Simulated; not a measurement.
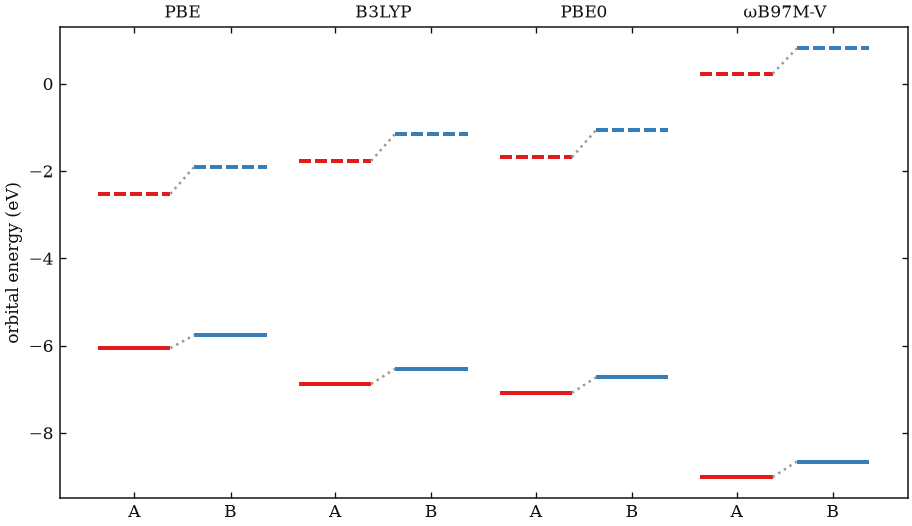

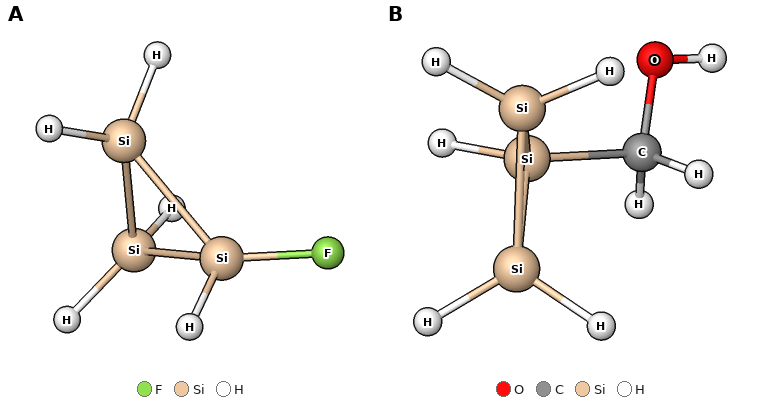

One change: A, Si₃H₅F (SMILES F[SiH]1[SiH2][SiH2]1), becomes B, CH₈OSi₃ (SMILES OC[SiH]1[SiH2][SiH2]1). F on Si is replaced by CH₃O (bound through C). HOMO (solid) and LUMO (dashed) computed in def2-TZVPP at PBE0-D4/def2-TZVP geometries, both minima by their frequencies, gas phase. Empty levels above zero depend strongly on the basis.

What does the change do to HOMO and LUMO?

PBE: the HOMO rises by 0.30 eV, the LUMO rises by 0.63 eV, and the separation goes from 3.53 to 3.86 eV. B3LYP: the HOMO rises by 0.36 eV, the LUMO rises by 0.63 eV, and the separation goes from 5.11 to 5.38 eV. PBE0: the HOMO rises by 0.35 eV, the LUMO rises by 0.62 eV, and the separation goes from 5.40 to 5.67 eV. ωB97M-V: the HOMO rises by 0.36 eV, the LUMO rises by 0.58 eV, and the separation goes from 9.24 to 9.47 eV.

Do the functionals agree on the effect?

They agree on the direction for both levels; the HOMO shift lies between 0.30 and 0.36 eV and the LUMO shift between 0.58 and 0.63 eV, while the separations themselves differ by up to 5.7 eV between functionals.

Caveats: one conformer of each flexible molecule.
